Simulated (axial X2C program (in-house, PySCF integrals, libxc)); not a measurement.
# Relativistic diatomic calculation for DbSi

- system: DbSi, single determinant with Ω = 1/2. The distance is the PBE0 minimum at charge 0.
- method: expectation values, HF and Kohn-Sham, two-component X2C with atomic mean-field Coulomb and Gaunt terms, Db dyall-cv3z, Si dyall-v3z (cores contracted) (axial X2C program (in-house, PySCF integrals, libxc))

### Results in brief

- outcome: converged; the levels of theory disagree widely
- hardware: 1 thread of AMD EPYC (Zen 3), 192 GiB of memory available, shared host
- wall time: 17 s
- peak memory: 0.53 GiB

### Input file
```
{"zs": [105, 14], "q": 0, "bas": ["dyall-cv3z", "dyall-v3z"], "r0": 2.65, "levels": ["PBE0", "HF", "BP86", "r2SCAN", "PBE"], "nst": 3}
```

The line is the task of a batch: nuclear charges, charge, bases, the levels to run, a first guess of the distance and further settings. This report covers the levels named above. The log is that of the reference distance, started from orbitals converged before.

Launched within a batch (the task file carries these settings):
```bash
python <driver script> task.json out
```

### Log
```
two-component X2C + atomic mean field  PBE0
basis functions 268  fitting functions 1253  grid points 5082
iter        total energy     max residual
   1     -39933.102453933     3.69e-05
   2     -39933.102453974     5.02e-05
   3     -39933.102454199     4.04e-05
   4     -39933.102454373     9.56e-05
   5     -39933.102454435     4.30e-05
   6     -39933.102454462     1.68e-05
   7     -39933.102454471     1.33e-05
   8     -39933.102454475     5.47e-06
converged
one-electron -54490.87591007  Coulomb 14943.50833633  exact exchange -159.70025072  xc functional -491.82351940  nuclear repulsion 315.06298099  atomic mean-field constant -49.27409160
```

### Expectation values by level of theory

```tsv
quantity	PBE0	HF	BP86	r2SCAN	PBE
effective field for an electron dipole moment (GV/cm)	−67.9	−529	11.2	−62.8	12.1
field gradient at the first nucleus (a.u.)	−6.89	−7.18	−7.73	−6.09	−7.59
field gradient at the second nucleus (a.u.)	−0.982	−1.65	−0.293	−1.28	−0.294
A∥/gI, first nucleus (MHz)	2940	−3830	860	1530	848
A∥/gI, second nucleus (MHz)	233	149	249	220	240
```

Each column comes from one determinant, in a basis with contracted cores. The levels disagree widely: the effective field runs from −529 to 12.1 GV/cm, A∥/gI at the first nucleus runs from −3830 to 2940 MHz and the field gradient at the second nucleus runs from −1.65 to −0.293 a.u. They may not all have settled in the same state, and these values aren't reliable properties of the molecule.

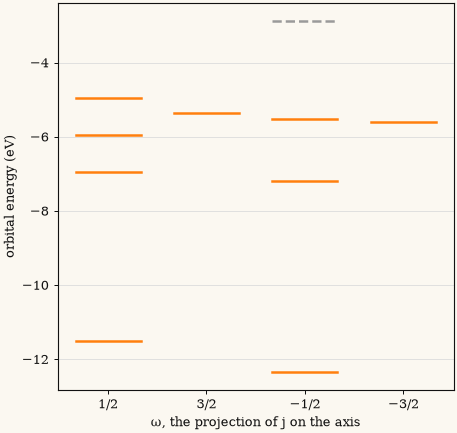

Figure 1. Orbital energies (PBE0) near the frontier at 2.47 Å, filled (solid) and empty (dashed). The highest filled spinor (1/2; 48 % Db d, 30 % Si p) lies at −4.96 eV, the lowest empty one (−1/2; 48 % Db d, 39 % Si p) at −2.87 eV.
